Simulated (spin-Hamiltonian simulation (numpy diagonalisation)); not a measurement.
# Energy levels of Mn⁴⁺ in a magnetic field

Levels of a spin Hamiltonian for Mn⁴⁺ with the field along z. Spin S = 3/2; g = 1.9977; D = −2220 MHz.

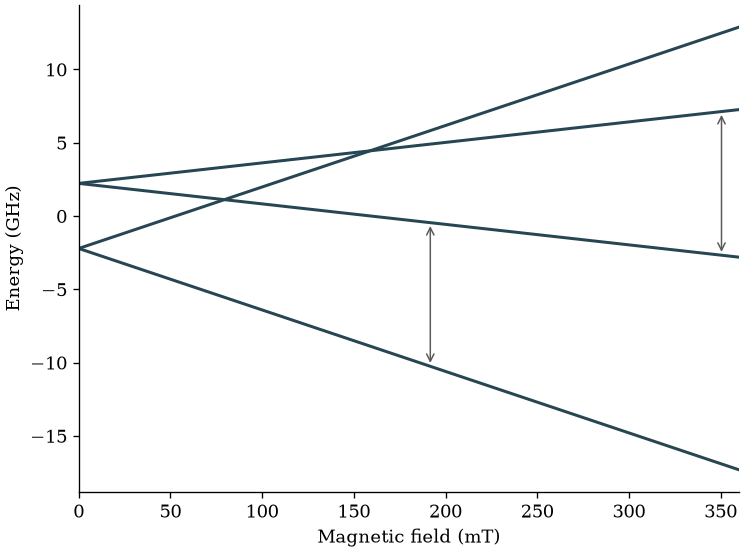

The diagram has 4 levels: 2S + 1 = 4 for the electron spin; the nucleus is left out. At zero field they fall into two groups, 4440 MHz apart. The splitting is the zero-field splitting of the electron spin. Arrows mark the allowed transitions at 9.8 GHz: 191.7 mT and 350.5 mT. Levels 2 and 3, counted from below, cross at 79 mT. Levels 3 and 4, counted from below, cross at 159 mT.

Unless a measurement is named, the values are calculated.
